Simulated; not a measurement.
# Ir(100) / 5.0 Å vacuum / Pt(100): current against voltage

Wanted: I(V), the biased transmission and the potential profile of Ir(100) / 5.0 Å vacuum / Pt(100).

Program: an electronic-structure code. Level of theory: plane-wave DFT, LDA, PAW files; density and current solved under bias between two reservoirs (Landauer), atoms on ideal sites; PAW set soft_1, in the first sound run; inputs show where later runs differ. Results are calculated unless marked as measured.

### Step 1. The structure

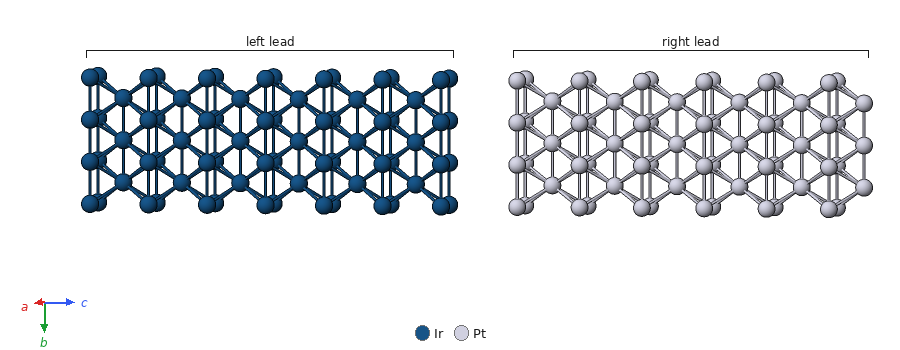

The cell as given, from the side, with the c axis across the page (iridium blue, platinum light grey). 1×3×1 cells are drawn. Some periodic images of atoms are drawn too.

The cell holds 25 atoms: 13 Ir and 12 Pt. Cell: a = 2.715 Å, b = 2.715 Å, c = 64.542 Å, α = 90.0°, β = 90.0°, γ = 90.0°. It derives from Ir and Pt. Regions: left lead, 13 atoms (13 Ir); right lead, 12 atoms (12 Pt). Vacuum lies along c.

### Step 2. Current against voltage

The density is solved on a 7×7 mesh with one point along the slab's normal, since vacuum closes the cell; the transmission takes a finer 16×16 mesh, because tunnelling weighs small parts of the zone. The current is taken at 300 K, and the energy step of 0.036 eV resolves that Fermi function; the density is filled with the wider smearing of 0.1 eV, which the coarser mesh needs. The outer part of each lead acts as a reservoir. Both signs of the bias are run because the two electrodes differ.

Contents of input.yaml:

```yaml
crystal:
  lattice:
    - [2.7148657757, 0.0, 0.0]
    - [0.0, 2.7148657757, 0.0]
    - [0.0, 0.0, 64.542088055]
  atoms:
    - { symbol: Ir, position: [0.0, 0.0, 0.108456361] }
    - { symbol: Ir, position: [0.5, 0.5, 0.1381997433] }
    - { symbol: Ir, position: [0.0, 0.0, 0.1679431256] }
    - { symbol: Ir, position: [0.5, 0.5, 0.1976865079] }
    - { symbol: Ir, position: [0.0, 0.0, 0.2274298902] }
    - { symbol: Ir, position: [0.5, 0.5, 0.2571732725] }
    - { symbol: Ir, position: [0.0, 0.0, 0.2869166548] }
    - { symbol: Ir, position: [0.5, 0.5, 0.3166600371] }
    - { symbol: Ir, position: [0.0, 0.0, 0.3464034194] }
    - { symbol: Ir, position: [0.5, 0.5, 0.3761468017] }
    - { symbol: Ir, position: [0.0, 0.0, 0.4058901841] }
    - { symbol: Ir, position: [0.5, 0.5, 0.4356335664] }
    - { symbol: Ir, position: [0.0, 0.0, 0.4653769487] }
    - { symbol: Pt, position: [0.0, 0.0, 0.5428457779] }
    - { symbol: Pt, position: [0.5, 0.5, 0.5745455835] }
    - { symbol: Pt, position: [0.0, 0.0, 0.606245389] }
    - { symbol: Pt, position: [0.5, 0.5, 0.6379451946] }
    - { symbol: Pt, position: [0.0, 0.0, 0.6696450002] }
    - { symbol: Pt, position: [0.5, 0.5, 0.7013448057] }
    - { symbol: Pt, position: [0.0, 0.0, 0.7330446113] }
    - { symbol: Pt, position: [0.5, 0.5, 0.7647444168] }
    - { symbol: Pt, position: [0.0, 0.0, 0.7964442224] }
    - { symbol: Pt, position: [0.5, 0.5, 0.8281440279] }
    - { symbol: Pt, position: [0.0, 0.0, 0.8598438335] }
    - { symbol: Pt, position: [0.5, 0.5, 0.891543639] }
kpoints:
  mp_grid: { grid: [7, 7, 1] }
hamiltonian:
  xc: lda
  pseudopotentials: { kind: paw, paw: { folder: soft_1 }, xc_functional: pbe }
scf:
  occupations: { method: fermi_dirac, width: 0.1 }
  max_iter: 80
output:
  current_voltage:
    leads: [[5, 7], [18, 20]]
    bias: [0.5, -0.5, 1.0, -1.0]
    kmesh: [16, 16]
    de: 0.036
    electrode_ends: [12, 13]
  write_potential: true
  write_density: true
  volumetric_format: npy
  elf: true
```

Command:

```console
> dft run input.yaml --threads 4 --pin off --max-ram 15360MiB --backend cpu --events-out ev --progress --plain --runs-dir out
```

Numbers of over 12 decimals in the logs are rounded to 6 here.

Log:

```text
Engine: dft, aarch64-unknown-linux-gnu
Pseudopotentials: kind: paw
Pseudopotential: Ir, paw, valence charge 17, recommended cutoff 420 eV (normal), soft_1/Ir.paw
Pseudopotential: Pt, paw, valence charge 18, recommended cutoff 420 eV (normal), soft_1/Pt.paw
Functional definition: SPW92
  exchange = slater_x
  correlation = pw_c
Crystal: 25 atoms, lattice volume = 475.707 Å³
Basis set: ecut = 420 eV, 9475 PW (Γ)
Bands: 263, of which v1, the nominal top of the filled ones, is band 219 counted from 1 (218 counted from 0)
Symmetry: 8 space group operations
Space group: P4mm (ITA 99), of the structure as read, at distance tolerance 7.8e-5 Å
k-points: 10 of 49
Non-local potential: Ir, projectors of the file, l = 0: 3, l = 1: 2, l = 2: 2, l = 3: 1
Non-local potential: Pt, projectors of the file, l = 0: 3, l = 1: 2, l = 2: 2, l = 3: 1
PAW form: soft (Blöchl's): semilocal exchange-correlation on the pseudo side does not see the compensation charge
PAW frozen core: Ir, regenerated for the run's functional, and the local potential with it (the file was generated under x = pbe(κ = 0.804, μ = 0.219515), c = pbe(β = 0.066725))
PAW frozen core: Pt, regenerated for the run's functional, and the local potential with it (the file was generated under x = pbe(κ = 0.804, μ = 0.219515), c = pbe(β = 0.066725))
PAW one-centre angular grid: Ir, 590 points (default); XC on 64 Gauss nodes
PAW one-centre angular grid: Pt, 590 points (default); XC on 64 Gauss nodes
Initial wavefunctions: pseudopotential atomic-orbital guess
Functional: x = slater, c = lda
SCF iter   1: F=—  HF=-298611.974691 eV  |F-HF|=—  |Δ(HF+E_count)|=         —  Δρ=1.52e-1  dr2=2.22e4  ethr=3.10e-3  ⟨swp⟩=6.9  Hψ=10272  notcnv=0  defer=55
preconditioner: auto → LDOS  [metal: Δε(μ)=0.025 eV  Ē_g=7.518 eV  σ=0.100 eV  W_gap=0.06  n_scr=170 (ndim 8)  ℏωp=26.2 eV  f_vac=0.203  D(μ)=31.62/eV (n_scr^D=374)  β→1.0]
SCF iter   2: F=—  HF=-298598.274834 eV  |F-HF|=—  |Δ(HF+E_count)|=    1.37e1  Δρ=9.07e-2  dr2=1.10e3  ethr=3.10e-3  ⟨swp⟩=3.0  Hψ=6724  notcnv=0  defer=139
SCF iter   3: F=—  HF=-298589.928704 eV  |F-HF|=—  |Δ(HF+E_count)|=    8.35e0  Δρ=1.36e-2  dr2=8.29e1  ethr=3.10e-3  ⟨swp⟩=2.8  Hψ=5656  notcnv=0  defer=162
SCF iter   4: F=—  HF=-298589.558109 eV  |F-HF|=—  |Δ(HF+E_count)|=   3.71e-1  Δρ=4.71e-3  dr2=3.73e0  ethr=3.10e-3  ⟨swp⟩=2.0  Hψ=3598  notcnv=0  defer=153
SCF iter   5: F=—  HF=-298589.537844 eV  |F-HF|=—  |Δ(HF+E_count)|=   2.03e-2  Δρ=1.80e-3  dr2=2.09e-1  ethr=8.54e-4  ⟨swp⟩=2.0  Hψ=3480  notcnv=0  defer=153
SCF iter   6: F=—  HF=-298589.530733 eV  |F-HF|=—  |Δ(HF+E_count)|=   7.11e-3  Δρ=6.93e-4  dr2=4.84e-2  ethr=4.79e-5  ⟨swp⟩=1.8  Hψ=3311  notcnv=0  defer=153
SCF iter   7: F=—  HF=-298589.530656 eV  |F-HF|=—  |Δ(HF+E_count)|=   7.68e-5  Δρ=3.29e-4  dr2=4.72e-3  ethr=1.11e-5  ⟨swp⟩=1.1  Hψ=2615  notcnv=0  defer=153
SCF iter   8: F=—  HF=-298589.530634 eV  |F-HF|=—  |Δ(HF+E_count)|=   2.20e-5  Δρ=1.11e-4  dr2=2.95e-4  ethr=1.08e-6  ⟨swp⟩=1.6  Hψ=2710  notcnv=0  defer=153
SCF iter   9: F=—  HF=-298589.530610 eV  |F-HF|=—  |Δ(HF+E_count)|=   2.43e-5  Δρ=4.22e-5  dr2=6.78e-5  ethr=6.75e-8  ⟨swp⟩=2.3  Hψ=3979  notcnv=0  defer=153
SCF iter  10: F=—  HF=-298589.531811 eV  |F-HF|=—  |Δ(HF+E_count)|=   1.20e-3  Δρ=1.97e-5  dr2=7.77e-6  ethr=1.55e-8  ⟨swp⟩=2.2  Hψ=3748  notcnv=0  defer=153
SCF iter  11: F=—  HF=-298589.531811 eV  |F-HF|=—  |Δ(HF+E_count)|=   5.42e-7  Δρ=1.09e-5  dr2=1.40e-6  ethr=1.78e-9  ⟨swp⟩=2.8  Hψ=4123  notcnv=0  defer=153
SCF iter  12: F=—  HF=-298589.531811 eV  |F-HF|=—  |Δ(HF+E_count)|=   9.60e-8  Δρ=5.02e-6  dr2=5.31e-7  ethr=3.20e-10  ⟨swp⟩=2.3  Hψ=3787  notcnv=0  defer=153
SCF iter  13: F=-298589.531811 eV  HF=-298589.531811 eV  |F-HF|=4.92e-8  |Δ(HF+E_count)|=   3.03e-8  Δρ=1.54e-6  dr2=5.15e-8  ethr=2.29e-11  ⟨swp⟩=11.5  Hψ=10175  notcnv=0
SCF 1 converged in 13 iterations: F = -298589.531811 eV  dr2 = 5.15e-8
  greatest PAW one-centre occupation: 1.000 electrons in one spin orbital (limit 2), on the Ir atom at site 11 (counted from 0), in its partial waves of l = 0
bias +0 V, iteration  1: dr2 5.07e-1 eV, mean Fermi level 17.1714 eV
bias +0 V, iteration  2: dr2 1.71e-2 eV, mean Fermi level 17.1722 eV
bias +0 V, iteration  3: dr2 4.65e-3 eV, mean Fermi level 17.1726 eV
bias +0 V, iteration  4: dr2 1.06e-3 eV, mean Fermi level 17.1727 eV
bias +0 V, iteration  5: dr2 1.56e-4 eV, mean Fermi level 17.1727 eV
bias +0 V, iteration  6: dr2 4.01e-5 eV, mean Fermi level 17.1727 eV
bias +0 V, iteration  7: dr2 4.76e-6 eV, mean Fermi level 17.1727 eV
bias +0 V, iteration  8: dr2 1.32e-6 eV, mean Fermi level 17.1727 eV
bias +0 V, iteration  9: dr2 1.60e-7 eV, mean Fermi level 17.1727 eV
bias +0 V, iteration 10: dr2 3.03e-8 eV, mean Fermi level 17.1727 eV
bias +0.5 V, iteration  1: dr2 1.32e3 eV, mean Fermi level 17.2473 eV
bias +0.5 V, iteration  2: dr2 7.15e1 eV, mean Fermi level 17.1990 eV
bias +0.5 V, iteration  3: dr2 1.24e0 eV, mean Fermi level 17.1754 eV
bias +0.5 V, iteration  4: dr2 2.66e-2 eV, mean Fermi level 17.1736 eV
bias +0.5 V, iteration  5: dr2 7.54e-4 eV, mean Fermi level 17.1733 eV
bias +0.5 V, iteration  6: dr2 2.02e-4 eV, mean Fermi level 17.1732 eV
bias +0.5 V, iteration  7: dr2 7.62e-5 eV, mean Fermi level 17.1736 eV
bias +0.5 V, iteration  8: dr2 1.04e-5 eV, mean Fermi level 17.1734 eV
bias +0.5 V, iteration  9: dr2 2.00e-6 eV, mean Fermi level 17.1733 eV
bias +0.5 V, iteration 10: dr2 2.63e-7 eV, mean Fermi level 17.1733 eV
bias +0.5 V, iteration 11: dr2 1.73e-8 eV, mean Fermi level 17.1733 eV
bias -0.5 V, iteration  1: dr2 5.98e-2 eV, mean Fermi level 17.1730 eV
bias -0.5 V, iteration  2: dr2 6.03e-3 eV, mean Fermi level 17.1742 eV
bias -0.5 V, iteration  3: dr2 4.02e-4 eV, mean Fermi level 17.1741 eV
bias -0.5 V, iteration  4: dr2 7.47e-6 eV, mean Fermi level 17.1743 eV
bias -0.5 V, iteration  5: dr2 2.48e-6 eV, mean Fermi level 17.1742 eV
bias -0.5 V, iteration  6: dr2 2.72e-7 eV, mean Fermi level 17.1743 eV
bias -0.5 V, iteration  7: dr2 9.04e-8 eV, mean Fermi level 17.1743 eV
bias +1 V, iteration  1: dr2 2.02e-1 eV, mean Fermi level 17.1728 eV
bias +1 V, iteration  2: dr2 4.74e-2 eV, mean Fermi level 17.1718 eV
bias +1 V, iteration  3: dr2 8.26e-2 eV, mean Fermi level 17.1729 eV
bias +1 V, iteration  4: dr2 5.07e-3 eV, mean Fermi level 17.1731 eV
bias +1 V, iteration  5: dr2 1.14e-3 eV, mean Fermi level 17.1729 eV
bias +1 V, iteration  6: dr2 2.91e-3 eV, mean Fermi level 17.1729 eV
bias +1 V, iteration  7: dr2 1.14e-4 eV, mean Fermi level 17.1728 eV
bias +1 V, iteration  8: dr2 7.35e-6 eV, mean Fermi level 17.1728 eV
bias +1 V, iteration  9: dr2 1.07e-6 eV, mean Fermi level 17.1728 eV
bias +1 V, iteration 10: dr2 1.44e-7 eV, mean Fermi level 17.1728 eV
bias +1 V, iteration 11: dr2 1.05e-8 eV, mean Fermi level 17.1728 eV
bias -1 V, iteration  1: dr2 5.86e-1 eV, mean Fermi level 17.1766 eV
bias -1 V, iteration  2: dr2 1.26e-1 eV, mean Fermi level 17.1779 eV
bias -1 V, iteration  3: dr2 1.43e-2 eV, mean Fermi level 17.1775 eV
bias -1 V, iteration  4: dr2 9.18e-4 eV, mean Fermi level 17.1778 eV
bias -1 V, iteration  5: dr2 7.50e-5 eV, mean Fermi level 17.1777 eV
bias -1 V, iteration  6: dr2 1.08e-5 eV, mean Fermi level 17.1776 eV
bias -1 V, iteration  7: dr2 4.75e-6 eV, mean Fermi level 17.1777 eV
bias -1 V, iteration  8: dr2 6.74e-7 eV, mean Fermi level 17.1777 eV
bias -1 V, iteration  9: dr2 1.95e-7 eV, mean Fermi level 17.1777 eV
bias -1 V, iteration 10: dr2 8.69e-9 eV, mean Fermi level 17.1777 eV
transmission: 189 of 1890 steps passed
transmission: 378 of 1890 steps passed
[...]
transmission: 1890 of 1890 steps passed
WARN: The output density's exchange-correlation potential varies sharply where the density is thin. Do not read a vacuum level from v_tot or v_xc, or from such a field of the output density. On a cell that repeats whose density bears no net charge and no dipole along the vacuum's axis use v_es (v_loc + v_h of the components); under efield.dipole_correction with no amplitude use v_es + v_field, which holds any externa [...]
SCF converged after 13 iterations
Free energy (F): -298589.531811 eV
Harris-Foulkes:  -298589.531811 eV  (|F-HF|=4.92e-8)
Internal energy: -298588.495462 eV  (E = F + TS)
E sigma→0 (E₀):  -298589.013637 eV
Entropy (-TS):   -1.036348 eV (-41.454 meV/atom)
Fermi energy:    17.168453 eV
--- Per-component energies (eV) ---
  E_band       = -5820.319560
  E_kinetic    = 14185.927232
  E_local      = -746063.863906  (includes V_loc(G=0)·N_el)
  E_nonlocal   = 5093.142360
  E_hartree    = 367579.624409
  E_xc         = -5746.016491
  E_vxc        = -6583.399701  (∫ρ·V_xc dr)
  E_paw        = -227405.606879  (= ΣΔE_a)
  E_vpaw       = -7611.394319  (= ΣTr[D̂ρ^β])
  E_aug_tail   = 0.017603  (compensation charges beyond the density's cutoff)
  E_ewald      = 293757.361430
  E_core_change = 10.918778  (= ΣΔE_core)
  E_smearing   = -1.036348  (= −TS)
  E_closure    = 0.000000  (closes the sum)
  Σ components = -298589.531811   (vs F -298589.531811, Δ=0.00e0)
--- Band table (eV; the first three rows and the last of 10) ---
  k-point 0: bands = [... 215 lower, 16.7693, 16.7759, 16.8043, 16.8043, 16.8724, 16.9374, 17.0828, 17.1225, ... 40 higher]
  k-point 1: bands = [... 215 lower, 16.4022, 16.4156, 16.5049, 16.5404, 16.7477, 16.7496, 16.7652, 16.7923, ... 40 higher]
  k-point 2: bands = [... 215 lower, 16.5418, 16.6052, 16.6916, 16.6979, 16.7467, 16.7856, 16.8031, 16.9560, ... 40 higher]
  k-point 9: bands = [... 215 lower, 18.1510, 18.1519, 18.1594, 18.1676, 18.1871, 18.2223, 18.3070, 18.3992, ... 40 higher]
--- Current–voltage curve ---
  leads      : [5, 7] from 7.00 to 30.04 and [18, 20] from 35.04 to 57.54 Å, reservoirs outside 21.66 and 43.22
  electrodes : end at 30.04 and 35.04 Å
  density    : 285 bands, filled at a thermal energy of 1.000e-1 eV; current at 300 K
  bias (V)   current (A)   every other point   every other energy   edges, levels   drop (V)   electrons moved   misfit (meV)   iterations
        +0      0.0000e0            0.0000e0             0.0000e0        0.0000e0     +0.000            0.00e0           65.1   10
      +0.5     2.6296e-6           2.7866e-6            2.6321e-6       9.6523e-9     +0.485           7.93e-3           66.0   11
      -0.5    -3.1534e-6          -2.2981e-6           -3.1618e-6       3.1612e-8     -0.485          -8.15e-3           65.5   7
        +1     5.4631e-6           5.7532e-6            5.4707e-6       1.7031e-8     +0.966           1.52e-2           66.8   11
        -1    -6.1887e-6          -5.4828e-6           -6.1711e-6       2.1639e-7     -0.970          -1.64e-2           65.6   10
  At 0 V the conductance is 4.9859e-6 S, 6.7647e13 S/m².
```

Elapsed: 26 min, on 4 threads of Arm Neoverse V1, shared host; peak memory 3.6 GiB.

This step gave:

```yaml
free_energy: -298589.5318 eV
energy_at_zero_smearing: -298589.0136 eV
fermi_energy: 17.17 eV
conductance_at_0_v: 6.76e13 S/m²
conductance_at_0_v_per_cell: 0.06435 G₀
current_at_0p5_v: 2.63e-6 A
voltage_drop_at_0p5_v: 0.4850 V
current_at_minus_0p5_v: -3.15e-6 A
voltage_drop_at_minus_0p5_v: -0.4852 V
current_at_1_v: 5.46e-6 A
voltage_drop_at_1_v: 0.9661 V
current_at_minus_1_v: -6.19e-6 A
voltage_drop_at_minus_1_v: -0.9703 V
cell_area: 7.370 Å²
i_v_at_the_lowest_positive_bias_per_cell: 0.06788 G₀
```

Cell area 7.370 Å². Table of current through one cell, I by bias:

```
bias (V)  current through one cell, I (μA)
  -1.000                             -6.19
  -0.500                             -3.15
   0.000                                 0
   0.500                              2.63
   1.000                              5.46
```

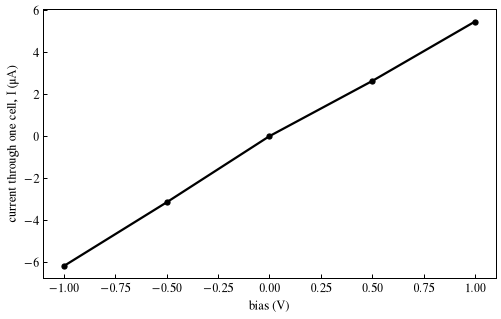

Current through one cell, I, plotted against bias.

Curves for up to five of the biases; the window between the two Fermi levels is ±V/2. The transmission per spin, zone mean by energy, zero at the mean Fermi level; read off at these points:

```
energy (eV)     0 V   0.5 V  -0.5 V     1 V    -1 V
      -0.70       -       -       -  0.0648  0.0978
      -0.60       -       -       -  0.0712   0.114
      -0.50       -  0.0988   0.113  0.0859  0.0994
      -0.47       -  0.0974   0.115  0.0910  0.0873
      -0.43       -  0.0983   0.121  0.0717  0.0948
      -0.40       -  0.0897   0.111  0.0796  0.0910
      -0.30       -  0.0889  0.0869  0.0692   0.100
      -0.29       -  0.0939  0.0840  0.0716  0.0989
      -0.25  0.0886  0.0814  0.0774  0.0881  0.0951
      -0.22  0.0935  0.0714  0.0802  0.0880  0.0946
      -0.20  0.0922  0.0665  0.0850  0.0840  0.0956
      -0.10  0.0871  0.0647  0.0932  0.0701  0.0809
       0.00  0.0609  0.0662  0.0796  0.0632  0.0703
       0.10  0.0617  0.0755  0.0792  0.0648  0.0841
       0.20  0.0572  0.0577  0.0728  0.0581  0.0798
       0.30       -  0.0540  0.0568  0.0759  0.0615
       0.40       -  0.0565  0.0560  0.0630  0.0556
       0.50       -  0.0616  0.0496  0.0542  0.0509
       0.60       -       -       -  0.0599  0.0512
       0.70       -       -       -  0.0609  0.0497
```

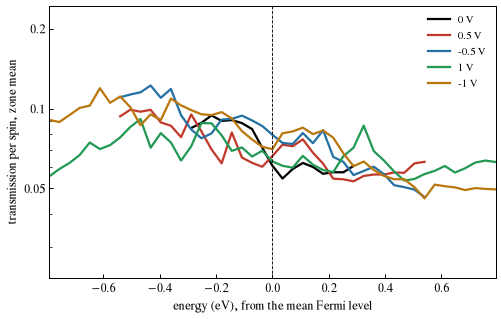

Transmission per spin, zone mean, plotted against energy.

Table of open channels of the leads at 0 V, zone mean by energy, zero at the Fermi level:

```csv
energy (eV),channels left,channels right
-0.288,1.77,2.42
-0.252,1.91,2.34
-0.216,1.86,2.34
-0.180,1.98,2.34
-0.144,2,2.26
-0.108,2.02,2.16
-0.072,2.14,2.09
-0.036,2.09,2.09
0.000,2.06,1.95
0.036,2.09,1.90
0.072,2.12,1.69
0.108,2.06,1.63
0.144,2.03,1.29
0.180,2.02,1.13
0.216,2.12,0.996
0.252,2.12,1.07
0.288,1.98,0.965
```

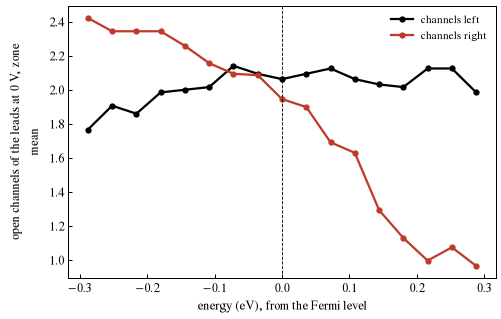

Open channels of the leads at 0 V, zone mean, plotted against energy.

The Hartree potential energy less that at 0 V, planar mean by z:

```csv
z (Å),0.5 V (eV),-0.5 V (eV),1 V (eV),-1 V (eV)
10,0.250,-0.248,0.499,-0.493
20,0.243,-0.239,0.482,-0.476
30,0.230,-0.236,0.461,-0.479
40,-0.244,0.246,-0.488,0.492
50,-0.248,0.250,-0.496,0.501
60,-0.210,0.205,-0.409,0.413
```

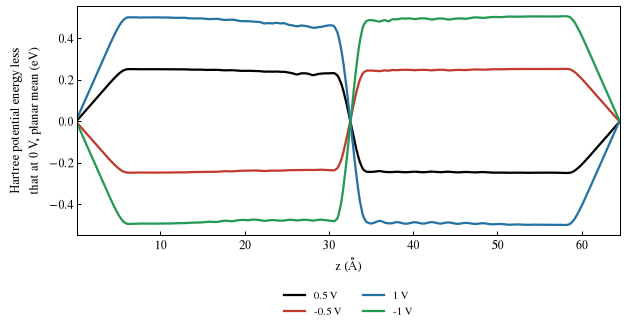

Hartree potential energy less that at 0 V, planar mean against z.

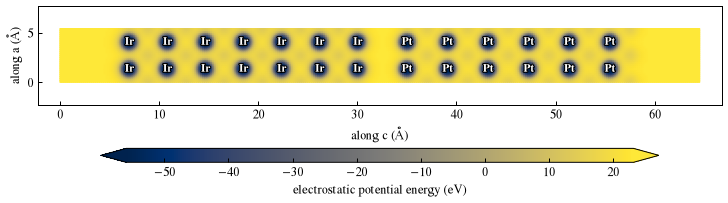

Electrostatic potential energy in the ca plane at fractional y = 0.000, with atoms of Ir and Pt within 0.2 Å of it. With pseudopotentials it is smooth inside the atoms' cores, unlike the true potential. The map starts off the cell's origin, so that atoms lie inside it.

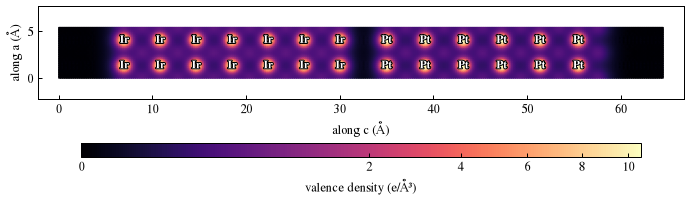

Valence density in the ca plane at fractional y = 0.000, with atoms of Ir and Pt within 0.2 Å of it. It is the smooth field of the valence electrons, not physical close to the nuclei. The map starts off the cell's origin, so that atoms lie inside it. The colour scale is stretched toward low values.

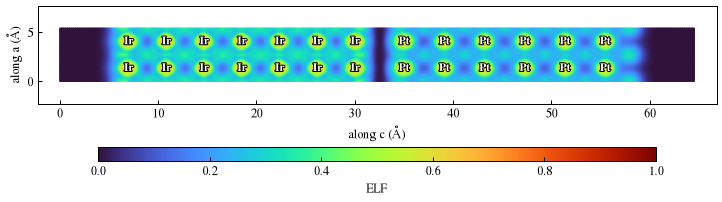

ELF in the ca plane at fractional y = 0.000, with atoms of Ir and Pt within 0.2 Å of it. It is the smooth field of the valence electrons, not physical close to the nuclei. The map starts off the cell's origin, so that atoms lie inside it.

The biased cycles converged, and the potential of a lead differs from one period to the next by at most 67 meV, more than the few hundredths of an eV wanted.

By hand: at 1 V the transmission averages 0.0696 per spin between −V/2 and V/2, so I ≈ G0 T V = 7.748×10⁻⁵ S × 0.0696 × 1 V = 5.4e-6 A, against 5.5e-6 A from the program's sum.

### Step 3. Slope of the curve

This step: plane-wave DFT, LDA, PAW files; density and current solved under bias between two reservoirs (Landauer), differences of the sweep; PAW set soft_1.

Table of dI/dV by differences by bias:

```
bias (V)  dI/dV by differences (G0 a cell)
  -0.750                            0.0783
  -0.250                            0.0814
   0.250                            0.0679
   0.750                            0.0731
```

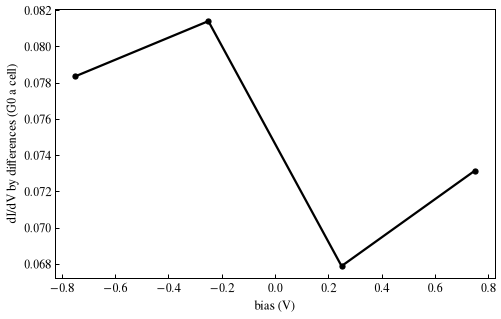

dI/dV by differences, plotted against bias.

Rectification, by row:

| \|V\| (V) | I(+V) / \|I(-V)\| |
| --- | --- |
| 0.5 | 0.8339 |
| 1 | 0.8828 |

[end of part 1 of 2]

[Logs are printed without paths, hosts, clocks, repeated set-up lines and the standing remarks that a program may print on its own settings, such as how far it seeks lower states.]

[Hosts, paths, dates, database ids (printed as entryN), source tags and the programs' standing remarks are cut or masked in the printed files.]
